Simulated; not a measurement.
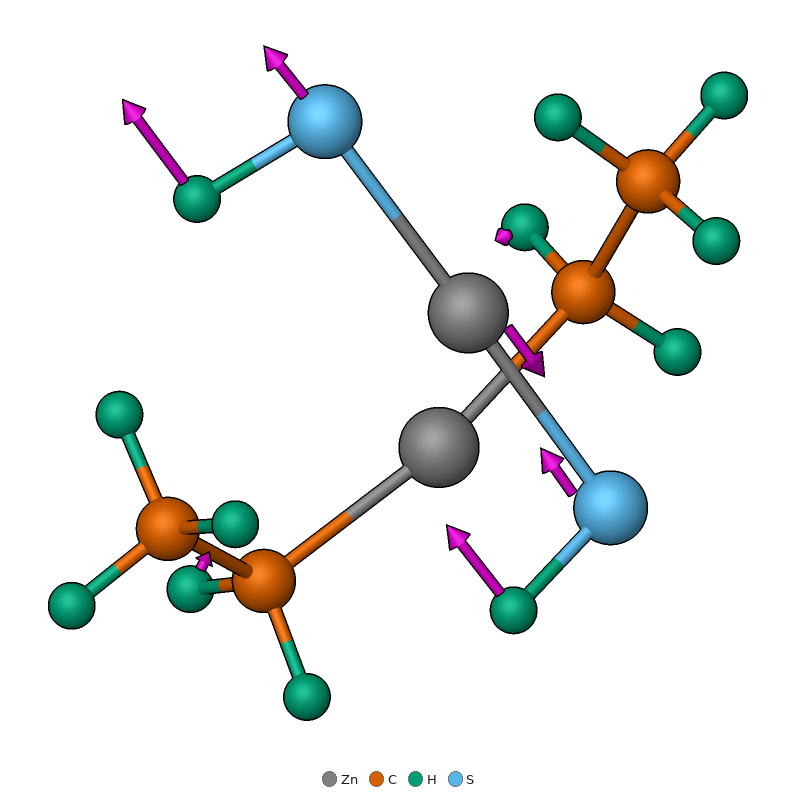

The arrows show one normal mode. Harmonic vibrations computed with RKS PBE0-D4/def2-TZVP at a stationary point of the same level.

> Describe the motion.

Mostly out-of-phase stretching of 2 Zn–S bonds.

> At what wavenumber does it lie?

461 cm⁻¹; it is mode 18 of 54 counted from the lowest.

Timing: the PBE0-D4/def2-TZVP vibrational analysis behind this needed 9.5 min of wall time on one NVIDIA H100 GPU, with 4 threads of AMD EPYC 7R13. Shared host and GPU; development build.
